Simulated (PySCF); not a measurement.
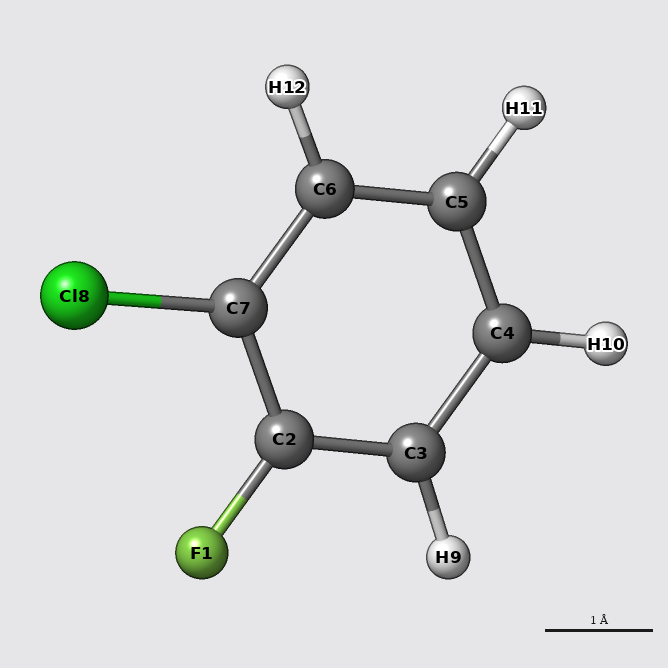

Atoms carry their numbers in the input. Computed geometry: PBE0-D3(BJ)/def2-SVP optimisation. No frequency run is at hand to confirm it as a minimum.

Estimate the angles F1–C2–C3, F1–C2–C7, C2–C3–H9, C2–C7–Cl8, C3–C2–C7, C4–C3–H9, C4–C5–C6, C4–C5–H11, C5–C4–H10, C5–C6–C7, C6–C7–Cl8, C7–C6–H12.

| angle | degrees |
| --- | --- |
| F1–C2–C3 | 119.7 |
| F1–C2–C7 | 119.7 |
| C2–C3–H9 | 118.4 |
| C2–C7–Cl8 | 119.4 |
| C3–C2–C7 | 120.6 |
| C4–C3–H9 | 121.9 |
| C4–C5–C6 | 120.1 |
| C4–C5–H11 | 120.3 |
| C5–C4–H10 | 120.3 |
| C5–C6–C7 | 120.0 |
| C6–C7–Cl8 | 121.1 |
| C7–C6–H12 | 118.7 |

Cost: the PBE0-D3(BJ)/def2-SVP geometry optimisation behind this took 66 s (wall time) on one thread of Intel Xeon at 2.3 GHz. Shared host.
